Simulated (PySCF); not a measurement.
## Electronic structure of SiH (charge −1, triplet) in real space

```xyz
2

Si    0.0000    0.0000   -0.0542
H     0.0000    0.0000    1.5058
```

Level of theory: PBE0/def2-TZVPPD, non-relativistic Hamiltonian with scalar-relativistic core potentials where named, at a bond length of 1.560 Å (PySCF 2.14.0).

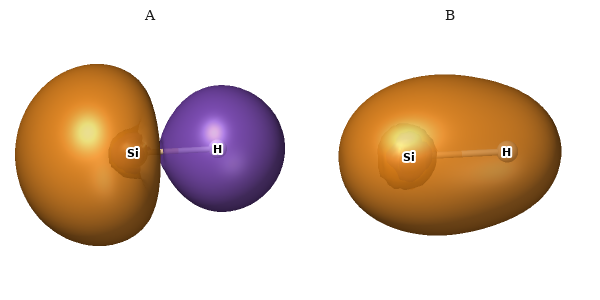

Figure 1. Two frontier β-spin orbitals, each drawn at the value that holds 80 % of its norm (orange and purple are the two phases), in no order; of a degenerate pair one member is drawn.

Label each orbital by symmetry, say whether it is occupied, and order them by energy.

Orbital B: σ, occupied in this spin, −5.67 eV; shared between the atoms (Si 70 %, H 30 %).
Orbital A: σ, occupied in this spin, −0.77 eV; mainly on Si (75 %).

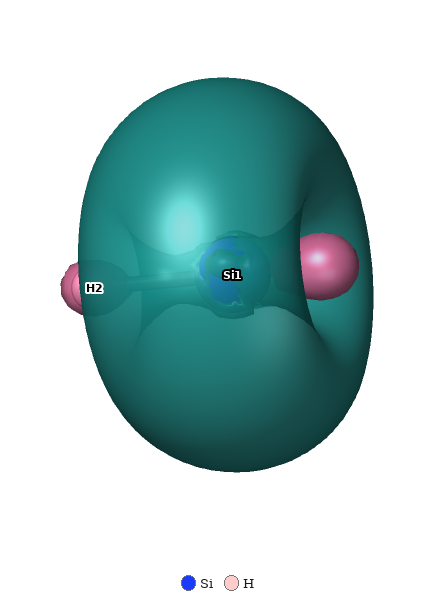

Figure 2. Isosurfaces of the spin density at +0.02 (teal) and −0.02 e/Å³ (pink), seen from one side.

Which atoms carry the spin?

The unpaired spin (2 electrons) lies mostly on Si1 (about 1.9) and H2 (about 0.1), in electrons by Hirshfeld's partition.

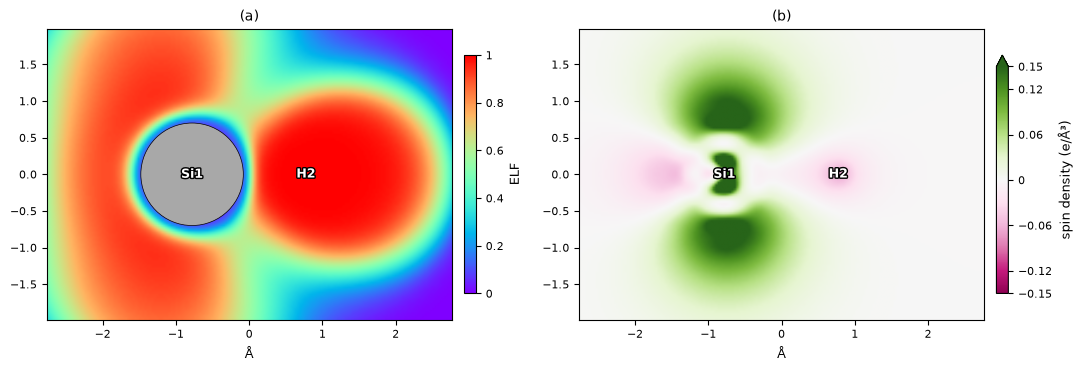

Figure 3. (a) electron localisation function; (b) spin density (α minus β) on a plane that holds the molecular axis. Grey discs cover the atomic cores in the ELF map.

Describe what can be read from this map.

The plane passes through Si and H nuclei.
Si–H (1.56 Å): the ELF climbs to about 1 towards the hydrogen, as it does in any bond to H.
The ELF also peaks beside Si1, away from the bonds: non-bonding electrons, paired or unpaired.
